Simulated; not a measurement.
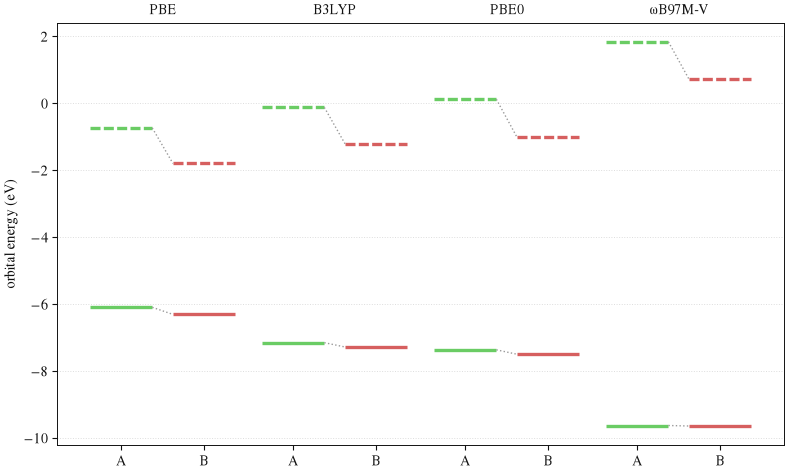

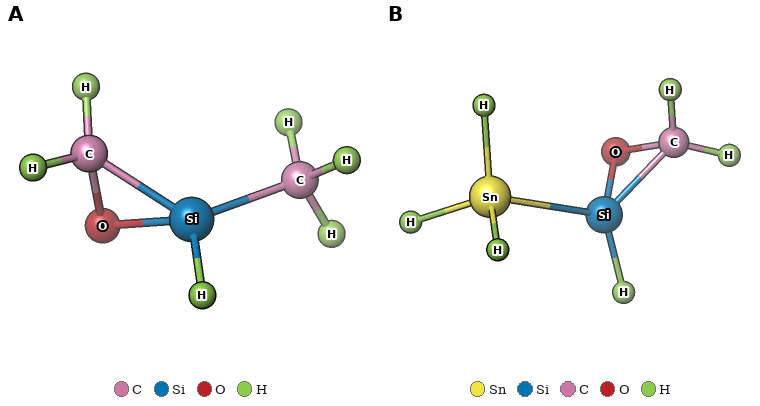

One change: A, C₂H₆OSi (SMILES C[Si@H]1CO1), becomes B, CH₆OSiSn (SMILES [SnH3][Si@@H]1CO1). CH₃ on Si is replaced by SnH₃. HOMO (solid) and LUMO (dashed) computed in def2-TZVPP at PBE0-D4/def2-TZVP geometries, both minima by their frequencies, gas phase. Empty levels above zero depend strongly on the basis.

**What does the change do to HOMO and LUMO?**

PBE: the HOMO falls by 0.21 eV, the LUMO falls by 1.06 eV, and the separation goes from 5.36 to 4.51 eV. B3LYP: the HOMO falls by 0.13 eV, the LUMO falls by 1.09 eV, and the separation goes from 7.03 to 6.07 eV. PBE0: the HOMO falls by 0.13 eV, the LUMO falls by 1.14 eV, and the separation goes from 7.49 to 6.48 eV. ωB97M-V: the HOMO falls by 0.02 eV, the LUMO falls by 1.12 eV, and the separation goes from 11.47 to 10.36 eV.

**Do the functionals agree on the effect?**

They agree on the direction for both levels; the HOMO shift lies between −0.21 and −0.02 eV and the LUMO shift between −1.14 and −1.06 eV, while the separations themselves differ by up to 6.1 eV between functionals.

Known limits of this run: core potentials past krypton; spin-orbit coupling is left out, and with Sn it can shift these values.
